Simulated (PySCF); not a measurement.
# [Nd(C6H6)Cl2]+: forces at shaken geometries

How stiff is [Nd(C6H6)Cl2]+? Its atoms are displaced at random by several amounts. The species was built from a template and needn't be a known compound.

Method: PBE0, Nd lcecp-1-SVP with ECP49, C def2-SVP, H def2-SVP, Cl def2-SVP; scalar-relativistic core potentials, no spin–orbit coupling; program: PySCF 2.14.0.

3 further runs of the same task are left out: 2 for a known fault of the program, 1 that didn't finish.

## 1. Starting geometry

15 atoms, charge 1, spin multiplicity 1.

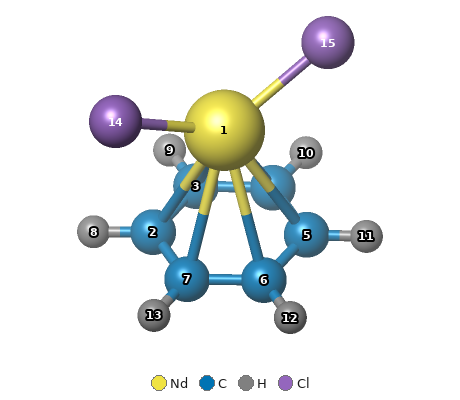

The structure; neodymium yellow, carbon blue, hydrogen grey, chlorine purple; atoms are numbered from 1 in the order of the file.

Coordinates:

```xyz
15

Nd    0.0000    0.0000   -0.5470
C     1.2185    0.7012    2.0837
C     0.0000    1.4008    2.0748
C    -1.2185    0.7012    2.0837
C    -1.2185   -0.7012    2.0837
C     0.0000   -1.4008    2.0748
C     1.2185   -0.7012    2.0837
H     2.1655    1.2475    2.0992
H     0.0000    2.4949    2.0938
H    -2.1655    1.2475    2.0992
H    -2.1655   -1.2475    2.0992
H     0.0000   -2.4949    2.0938
H     2.1655   -1.2475    2.0992
Cl    2.1638    0.0000   -1.7766
Cl   -2.1638    0.0000   -1.7766
```

Formal oxidation states: Nd +3. Each metal's 3 4f electrons lie in its core potential, so multiplicities, spins and levels count the valence alone. An earlier session relaxed this geometry at PBE0, Nd lcecp-1-SVP with ECP49, C def2-SVP, H def2-SVP, Cl def2-SVP (singlet, point group C2v).

Its energy there is -1185.509877 Eh.

## 2. Atoms moved at random, σ = 0.03 Å

run.py (the lines that set the calculation) reads:

```python
mol = gto.M(atom='''
Nd    -0.00800    -0.00756    -0.51781
C      1.21827     0.70677     2.10754
C     -0.03971     1.38738     2.06679
C     -1.21435     0.71381     2.07088
C     -1.18011    -0.69077     2.10427
C      0.00879    -1.44031     2.06076
C      1.18528    -0.67957     2.05125
H      2.18679     1.24102     2.09622
H     -0.01868     2.49287     2.15848
H     -2.16229     1.26344     2.08513
H     -2.14918    -1.21045     2.08048
H     -0.01597    -2.46115     2.09499
H      2.12685    -1.26478     2.12363
Cl     2.18752    -0.04990    -1.77636
Cl    -2.12521    -0.00079    -1.83719''',
    basis={'Nd': 'lcecp-1-SVP', 'C': 'def2-SVP', 'H': 'def2-SVP', 'Cl': 'def2-SVP'},
    ecp={'Nd': 'lcecp-1-SVP'},
    charge=1, spin=0)
mf = dft.RKS(mol, xc='PBE0')
mf.grids.atom_grid = (50, 194)  # f atoms: unpruned, at least (60, 302)
mf = mf.density_fit()  # fitting sets: Nd AutoAux, C def2-universal-JKFIT, H def2-universal-JKFIT, Cl def2-universal-JKFIT
mf.conv_tol = 1e-08; mf.max_cycle = 55
mf.kernel(dm0)  # dm0: the density of the relaxed state
```

Launch:

```
OMP_NUM_THREADS=4 python run.py
```

What it wrote:

```text
init E= -1185.50694626958
  HOMO = -0.461868640307265  LUMO = -0.267024781779649  gap/eV = 5.30197
cycle= 1 E= -1185.49524886951  delta_E= 0.0117  |g|= 0.0726  |ddm|= 0.605
  HOMO = -0.450029397523527  LUMO = -0.26729618034239  gap/eV = 4.97242
cycle= 2 E= -1185.49405357905  delta_E= 0.0012  |g|= 0.103  |ddm|= 0.246
  HOMO = -0.454552869618655  LUMO = -0.265663824512983  gap/eV = 5.13993
cycle= 3 E= -1185.49691809769  delta_E= -0.00286  |g|= 0.0134  |ddm|= 0.132
  HOMO = -0.455088099766789  LUMO = -0.265755685084855  gap/eV = 5.15200
cycle= 4 E= -1185.49695592749  delta_E= -3.78e-05  |g|= 0.00613  |ddm|= 0.0211
  HOMO = -0.455120415734639  LUMO = -0.265761187188787  gap/eV = 5.15273
cycle= 5 E= -1185.49696674301  delta_E= -1.08e-05  |g|= 0.000977  |ddm|= 0.00858
  HOMO = -0.45509929494571  LUMO = -0.265717082500101  gap/eV = 5.15335
cycle= 6 E= -1185.49696703214  delta_E= -2.89e-07  |g|= 0.000369  |ddm|= 0.00175
  HOMO = -0.455111822839319  LUMO = -0.265735379337401  gap/eV = 5.15320
cycle= 7 E= -1185.49696707201  delta_E= -3.99e-08  |g|= 0.000126  |ddm|= 0.000672
  HOMO = -0.455122157682571  LUMO = -0.265730765462533  gap/eV = 5.15360
cycle= 8 E= -1185.49696707704  delta_E= -5.03e-09  |g|= 3.89e-05  |ddm|= 0.000233
  HOMO = -0.455114828074544  LUMO = -0.265735118752403  gap/eV = 5.15328
Extra cycle  E= -1185.49696707652  delta_E= 5.26e-10  |g|= 5.99e-05  |ddm|= 0.000143
converged SCF energy = -1185.49696707652
```

Wall time 21 s (4 threads of AMD EPYC 7R43 (Zen 3), shared host).

It gives: E = -1185.496967 Eh (+0.351 eV from the relaxed state), HOMO -12.38 eV, LUMO -7.23 eV, Mulliken charge on Nd1 +1.06 e, largest force component 4.499 eV/Å. 

```csv
atom,Fx,Fy,Fz (eV/Å)
Nd1,0.381,0.016,-0.631
C2,-0.817,0.420,-0.585
C3,2.950,1.942,0.564
C4,-1.327,-1.087,0.174
C5,-1.219,-0.849,-0.532
C6,-0.820,4.499,0.070
C7,1.781,-1.566,0.690
H8,-0.491,-0.129,0.154
H9,-0.117,-0.440,-0.265
H10,0.004,-0.205,-0.004
H11,0.176,-0.028,0.188
H12,0.107,-3.095,0.039
H13,-0.242,0.515,-0.257
Cl14,-0.461,0.010,0.293
Cl15,0.097,-0.004,0.101
```

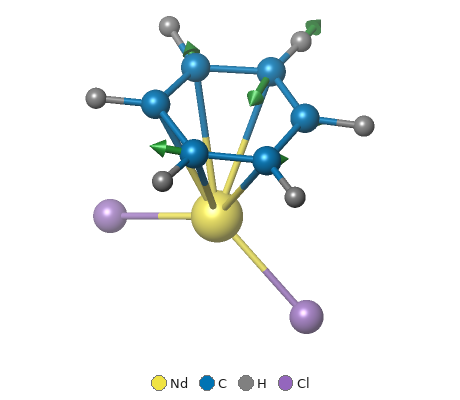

Forces as arrows, the longest for the largest force.

## 3. Atoms moved at random, σ = 0.1 Å

run.py (the lines that set the calculation) reads:

```python
mol = gto.M(atom='''
Nd    -0.10267     0.19531    -0.65369
C      1.13907     0.59401     1.98535
C     -0.01075     1.29896     2.29256
C     -1.27123     0.76221     2.07864
C     -1.20571    -0.87286     2.11164
C     -0.07925    -1.40916     1.98944
C      1.33020    -0.75441     2.13254
H      2.15768     1.04155     2.13871
H     -0.00104     2.67886     2.17295
H     -2.10035     1.39187     2.00745
H     -2.10524    -1.14630     1.96026
H     -0.00806    -2.57998     2.16422
H      2.19640    -1.19783     2.09739
Cl     2.15951    -0.01146    -1.58816
Cl    -2.09858     0.00922    -1.92023''',
    basis={'Nd': 'lcecp-1-SVP', 'C': 'def2-SVP', 'H': 'def2-SVP', 'Cl': 'def2-SVP'},
    ecp={'Nd': 'lcecp-1-SVP'},
    charge=1, spin=0)
mf = dft.RKS(mol, xc='PBE0')
mf.grids.atom_grid = (50, 194)  # f atoms: unpruned, at least (60, 302)
mf = mf.density_fit()  # fitting sets: Nd AutoAux, C def2-universal-JKFIT, H def2-universal-JKFIT, Cl def2-universal-JKFIT
mf.conv_tol = 1e-08; mf.max_cycle = 55
mf.kernel(dm0)  # dm0: the density of the relaxed state
```

Launch:

```
OMP_NUM_THREADS=4 python run.py
```

What it wrote:

```text
init E= -1185.0772679104
  HOMO = -0.511955770675113  LUMO = -0.367680253488057  gap/eV = 3.92594
cycle= 1 E= -1185.25591926225  delta_E= -0.179  |g|= 0.475  |ddm|= 2.12
  HOMO = -0.402483231304562  LUMO = -0.220731417828163  gap/eV = 4.94572
cycle= 2 E= -1185.15305377266  delta_E= 0.103  |g|= 0.771  |ddm|= 1.99
  HOMO = -0.454914617161305  LUMO = -0.250770615501499  gap/eV = 5.55504
cycle= 3 E= -1185.32478519991  delta_E= -0.172  |g|= 0.0858  |ddm|= 1.11
  HOMO = -0.46138182254172  LUMO = -0.258342962869842  gap/eV = 5.52497
cycle= 4 E= -1185.3265074884  delta_E= -0.00172  |g|= 0.0373  |ddm|= 0.144
  HOMO = -0.460986660764807  LUMO = -0.257203299595378  gap/eV = 5.54523
cycle= 5 E= -1185.32687584033  delta_E= -0.000368  |g|= 0.0119  |ddm|= 0.0623
  HOMO = -0.460822417299323  LUMO = -0.256881494787246  gap/eV = 5.54952
cycle= 6 E= -1185.32691133821  delta_E= -3.55e-05  |g|= 0.00479  |ddm|= 0.0196
  HOMO = -0.460870313991836  LUMO = -0.256968035431895  gap/eV = 5.54846
cycle= 7 E= -1185.32691821066  delta_E= -6.87e-06  |g|= 0.00111  |ddm|= 0.00867
  HOMO = -0.460930614825253  LUMO = -0.256989609160244  gap/eV = 5.54952
cycle= 8 E= -1185.32691858617  delta_E= -3.76e-07  |g|= 0.000374  |ddm|= 0.00208
  HOMO = -0.460908525249579  LUMO = -0.256976034744044  gap/eV = 5.54929
cycle= 9 E= -1185.32691863625  delta_E= -5.01e-08  |g|= 0.000115  |ddm|= 0.000738
  HOMO = -0.460910001541512  LUMO = -0.25697321217558  gap/eV = 5.54940
cycle= 10 E= -1185.32691864064  delta_E= -4.39e-09  |g|= 3.85e-05  |ddm|= 0.000237
  HOMO = -0.460910697514037  LUMO = -0.256976290849611  gap/eV = 5.54934
Extra cycle  E= -1185.32691864037  delta_E= 2.74e-10  |g|= 5.19e-05  |ddm|= 0.000129
converged SCF energy = -1185.32691864037
```

It took 24 s on 4 threads of AMD EPYC 7R43 (Zen 3), shared host.

It gives: E = -1185.326919 Eh (+4.979 eV from the relaxed state), HOMO -12.54 eV, LUMO -6.99 eV, Mulliken charge on Nd1 +1.05 e, largest force component 11.525 eV/Å. 

```csv
atom,Fx,Fy,Fz (eV/Å)
Nd1,1.203,0.144,1.985
C2,5.293,0.073,2.882
C3,-2.533,5.930,-3.003
C4,3.647,-4.810,1.181
C5,-0.861,11.525,-0.263
C6,10.237,-7.210,1.983
C7,-10.971,2.226,-1.892
H8,-0.965,0.813,-0.630
H9,0.339,-4.510,0.821
H10,-2.068,0.627,0.207
H11,-6.847,-3.571,-0.647
H12,-0.391,2.081,-0.918
H13,5.128,-3.065,-0.197
Cl14,0.411,-0.089,-0.357
Cl15,-1.621,-0.163,-1.151
```

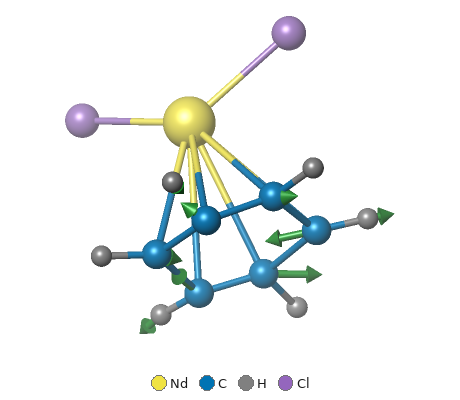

Forces as arrows, the longest for the largest force.

## 4. Atoms moved at random, σ = 0.1 Å

run.py (the lines that set the calculation) reads:

```python
mol = gto.M(atom='''
Nd     0.01023     0.07475    -0.47442
C      1.10158     0.69672     1.96633
C      0.04621     1.43849     1.96788
C     -1.23183     0.65323     2.29933
C     -1.41729    -0.52358     2.07022
C      0.01831    -1.49270     1.98604
C      1.35764    -0.62996     2.02407
H      2.23623     1.26743     2.08493
H     -0.20058     2.45912     2.16932
H     -1.95558     1.14772     2.12231
H     -2.27920    -1.15187     2.09698
H     -0.09691    -2.61327     2.15272
H      2.33933    -1.24943     2.09964
Cl     2.25933    -0.07016    -1.86005
Cl    -2.18747    -0.00649    -1.73623''',
    basis={'Nd': 'lcecp-1-SVP', 'C': 'def2-SVP', 'H': 'def2-SVP', 'Cl': 'def2-SVP'},
    ecp={'Nd': 'lcecp-1-SVP'},
    charge=1, spin=0)
mf = dft.RKS(mol, xc='PBE0')
mf.grids.atom_grid = (50, 194)  # f atoms: unpruned, at least (60, 302)
mf = mf.density_fit()  # fitting sets: Nd AutoAux, C def2-universal-JKFIT, H def2-universal-JKFIT, Cl def2-universal-JKFIT
mf.conv_tol = 1e-08; mf.max_cycle = 55
mf.kernel(dm0)  # dm0: the density of the relaxed state
```

Launch:

```
OMP_NUM_THREADS=4 python run.py
```

What it wrote:

```text
init E= -1185.00394001481
  HOMO = -0.521937855870431  LUMO = -0.425401771422436  gap/eV = 2.62688
cycle= 1 E= -1185.22667733919  delta_E= -0.223  |g|= 0.369  |ddm|= 2.13
  HOMO = -0.420825467567373  LUMO = -0.258383836338325  gap/eV = 4.42026
cycle= 2 E= -1185.19527214941  delta_E= 0.0314  |g|= 0.498  |ddm|=  1.3
  HOMO = -0.437547674716529  LUMO = -0.304694224901269  gap/eV = 3.61513
cycle= 3 E= -1185.26409944337  delta_E= -0.0688  |g|= 0.123  |ddm|= 0.758
  HOMO = -0.441632498562817  LUMO = -0.306457583650289  gap/eV = 3.67830
cycle= 4 E= -1185.26831976206  delta_E= -0.00422  |g|= 0.0387  |ddm|= 0.185
  HOMO = -0.442564039251227  LUMO = -0.305652140924334  gap/eV = 3.72556
cycle= 5 E= -1185.26871012168  delta_E= -0.00039  |g|= 0.0117  |ddm|= 0.0503
  HOMO = -0.442222419816562  LUMO = -0.305899803181113  gap/eV = 3.70953
cycle= 6 E= -1185.26874572924  delta_E= -3.56e-05  |g|= 0.00489  |ddm|= 0.0213
  HOMO = -0.442121340962612  LUMO = -0.305929815908268  gap/eV = 3.70596
cycle= 7 E= -1185.26875336959  delta_E= -7.64e-06  |g|= 0.00137  |ddm|= 0.00802
  HOMO = -0.442222558882588  LUMO = -0.305925988231845  gap/eV = 3.70882
cycle= 8 E= -1185.26875390577  delta_E= -5.36e-07  |g|= 0.000508  |ddm|= 0.00241
  HOMO = -0.442198351200139  LUMO = -0.305935188573908  gap/eV = 3.70791
cycle= 9 E= -1185.26875399019  delta_E= -8.44e-08  |g|= 0.000173  |ddm|= 0.000955
  HOMO = -0.442207607872968  LUMO = -0.305925293613935  gap/eV = 3.70843
cycle= 10 E= -1185.26875399991  delta_E= -9.72e-09  |g|= 5.39e-05  |ddm|= 0.000339
  HOMO = -0.442196482880635  LUMO = -0.305933423344012  gap/eV = 3.70791
Extra cycle  E= -1185.26875399895  delta_E= 9.57e-10  |g|= 8.07e-05  |ddm|= 0.000187
converged SCF energy = -1185.26875399895
```

Wall time 24 s (4 threads of AMD EPYC 7R43 (Zen 3), shared host).

Read off: E = -1185.268754 Eh (+6.561 eV from the relaxed state), HOMO -12.03 eV, LUMO -8.32 eV, Mulliken charge on Nd1 +1.08 e, largest force component 15.018 eV/Å. 

```csv
atom,Fx,Fy,Fz (eV/Å)
Nd1,0.689,-0.252,-1.921
C2,10.508,3.118,1.022
C3,-7.374,-1.012,2.552
C4,11.768,5.901,-0.034
C5,4.640,-15.018,-1.102
C6,0.507,4.307,1.062
C7,-4.919,-8.073,-0.016
H8,-3.188,-1.018,-0.763
H9,1.110,1.281,-0.430
H10,-10.693,7.815,-0.816
H11,-1.086,-0.124,-0.093
H12,0.423,1.284,-0.572
H13,-1.505,1.669,-0.206
Cl14,-1.354,0.097,0.919
Cl15,0.474,0.025,0.400
```

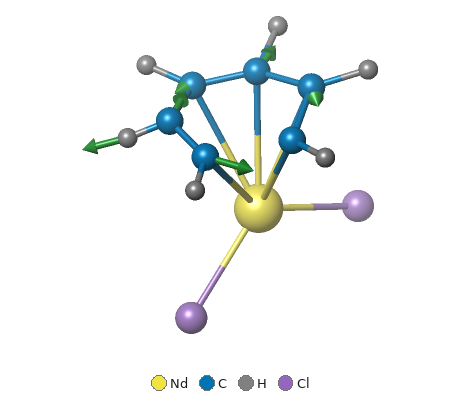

Forces as arrows, the longest for the largest force.

## 5. The displacements side by side

| σ (Å) | energy rise (eV) | harmonic estimate −½ F·u (eV) | largest force component (eV/Å) |
| --- | --- | --- | --- |
| 0.03 | 0.351 | 0.362 | 4.50 |
| 0.1 | 4.979 | 4.517 | 11.53 |
| 0.1 | 6.561 | 6.047 | 15.02 |

Every displacement raises the energy. For a harmonic well the rise equals −½ F·u; the two differ by at most 9 % here (a move with σ = 0.1 Å), from anharmonicity, the grid and the small forces left at the relaxed point. These are double-zeta-type bases without diffuse functions. Spin–orbit coupling is left out.
